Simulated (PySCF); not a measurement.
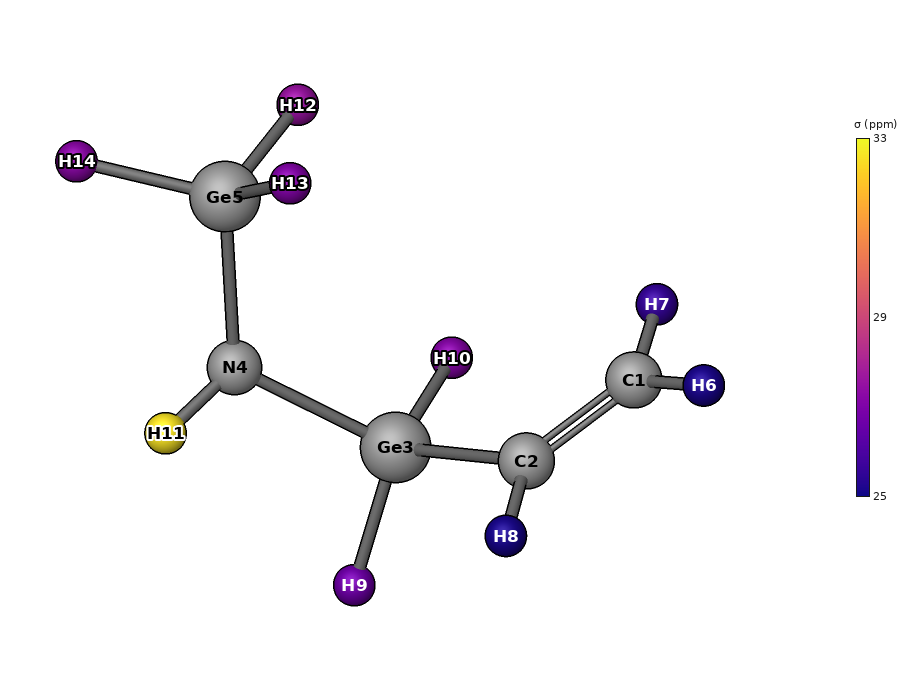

Atoms are coloured by their isotropic NMR shieldings (H only, the others grey). Computed geometry: GFN2-xTB optimisation. No frequency run is at hand to confirm it as a minimum. Properties computed with GIAO PBE0/pcSseg-1 NMR shielding, non-relativistic, gas phase (PySCF 2.14.0).

Give the isotropic NMR shieldings of the H atoms atom by atom.

```json
{"atom": "H6", "σ (ppm)": "25.18"}
{"atom": "H7", "σ (ppm)": "25.57"}
{"atom": "H8", "σ (ppm)": "25.15"}
{"atom": "H9", "σ (ppm)": "26.70"}
{"atom": "H10", "σ (ppm)": "27.18"}
{"atom": "H11", "σ (ppm)": "32.58"}
{"atom": "H12", "σ (ppm)": "27.57"}
{"atom": "H13", "σ (ppm)": "27.12"}
{"atom": "H14", "σ (ppm)": "27.27"}
```

The geometry is semi-empirical. Around Ge such bond lengths and angles can be off by a tenth of an ångström or more and by several degrees, and values that hang on the shape move with them.

The PBE0/pcSseg-1 NMR shielding run behind this (14 atoms in its input) took 34 s (wall time) on one thread of Arm Neoverse V1, with a peak memory of 0.76 GiB. The host was shared with other jobs.
